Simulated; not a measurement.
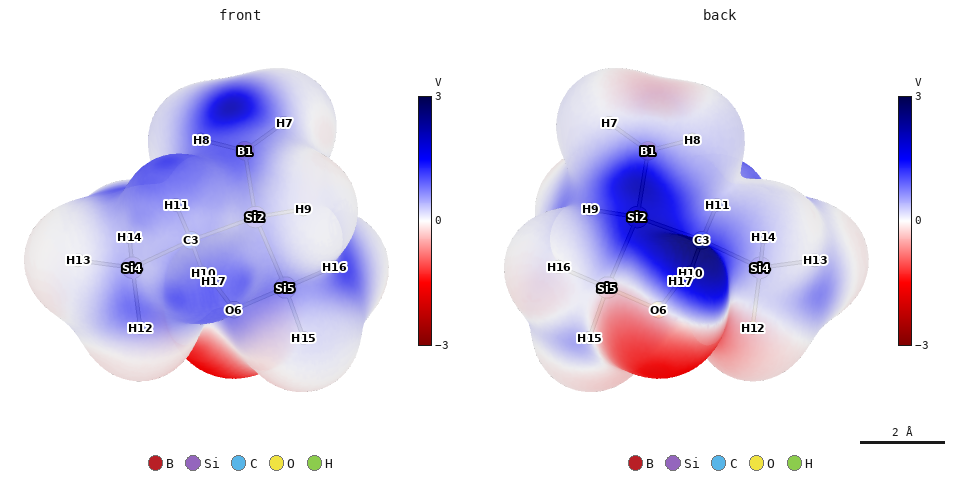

*CH₁₁BOSi₃. The electrostatic potential painted on the density surface at 0.002 e/bohr³, seen from the front and from behind; the colour scale runs from red (negative) to blue (positive).*

All numbers below come from an electronic-structure code, RKS B3LYP-D4/6-31G*.

The calculation's input:

```
crystal:
  periodic: [false, false, false]
  atoms:
    - { symbol: B, position_ang: [-1.6271, -1.4245, -0.4087] }
    - { symbol: Si, position_ang: [-0.4656, -0.6039, 0.8791] }
    - { symbol: C, position_ang: [1.2909, -0.9138, 0.392] }
    - { symbol: Si, position_ang: [1.8076, -0.1519, -1.2609] }
    - { symbol: Si, position_ang: [-0.8742, 1.5798, 1.0782] }
    - { symbol: O, position_ang: [-0.8145, 2.3651, -0.4419] }
    - { symbol: H, position_ang: [-2.4207, -0.6913, -0.989] }
    - { symbol: H, position_ang: [-1.5841, -2.5183, -0.6629] }
    - { symbol: H, position_ang: [-0.7037, -1.2241, 2.2224] }
    - { symbol: H, position_ang: [1.9907, -0.4751, 1.2012] }
    - { symbol: H, position_ang: [1.486, -2.0097, 0.3798] }
    - { symbol: H, position_ang: [1.6619, 1.31, -1.1615] }
    - { symbol: H, position_ang: [3.0576, -0.5073, -1.6445] }
    - { symbol: H, position_ang: [0.7762, -0.6544, -2.2599] }
    - { symbol: H, position_ang: [0.13, 2.1706, 1.9871] }
    - { symbol: H, position_ang: [-2.208, 1.8041, 1.6952] }
    - { symbol: H, position_ang: [-1.5221, 1.9442, -0.9657] }
basis:
  gaussian: { orbitals: "6-31G*" }
hamiltonian:
  xc: b3lyp
  dispersion: d4
relax:
  f_tol: 0.02
  max_steps: 50
output:
  orbitals: {}
```

Launched as:

```sh
dft run input.yaml --threads 2 --pin off --max-ram 3072MiB --backend cpu --events-out ev --progress --plain --runs-dir out
```

The fields are those of the relaxed geometry.

### Where is the surface potential most negative and most positive?

The most negative region (about −1.5 V) lies over O6, the most positive (about +2.6 V) over H17. O6 is a likely acceptor of a hydrogen bond.

The B3LYP-D4/6-31G* relaxation behind this (17 atoms in its input) took 4.2 min (wall time) on 2 threads of AMD EPYC 7R43 (Zen 3), with a peak memory of 0.35 GiB. The host was shared, and the program was a development build.
